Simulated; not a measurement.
ThSb2, as given below.

```
Th Sb
1.0
     4.26533    0.00000    0.00000
    -2.13266    3.69388    0.00000
     0.00000    0.00000    9.62155
Th Sb
1 2
Cartesian
  0.0000 0.0000 0.0000
  0.0000 2.4626 1.8761
  2.1327 1.2313 7.7455
```

It is based on the geometry relaxed at fixed volume with DFT LDA, scalar-relativistic, plane waves, PAW; the starting structure was generated, so it need not be a known form of this composition.

### Predict the first 3 clear peaks of the neutron G(r) with σ = 0.10 Å, and name the atom pairs.

1. 3.10 Å: Th–Sb at 3.10 Å
2. 4.27 Å: Th–Th at 4.27 Å; Sb–Sb at 4.27–4.49 Å
3. 5.27 Å: Th–Sb at 5.27 Å

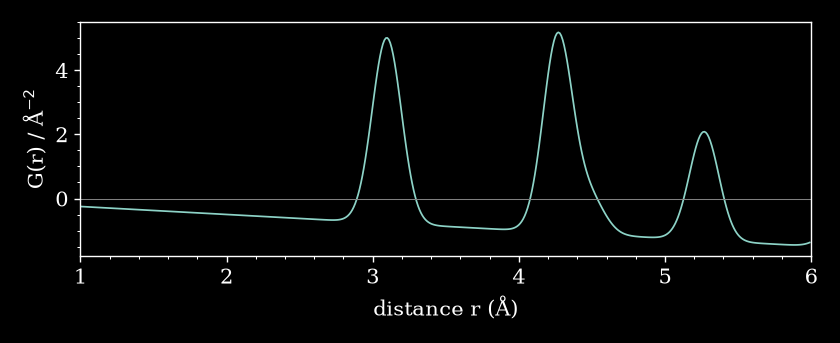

Computed neutron G(r), with each pair weighted by the product of the tabulated coherent neutron scattering lengths (natural isotope mix where the element has one) and a uniform peak width σ = 0.10 Å, damped by exp(−(Q_damp r)²/2) with Q_damp = 0.020 Å⁻¹. There is no Q-range truncation.

The LDA fixed-volume relaxation behind this (3 atoms in its input) took 40 s of wall time on 4 threads (processor not recorded). Command: `dft run input.yaml --threads 4 --pin off --max-ram 4096MiB --backend cpu --events-out ev --progress --plain --runs-dir out`. The program was a development build.
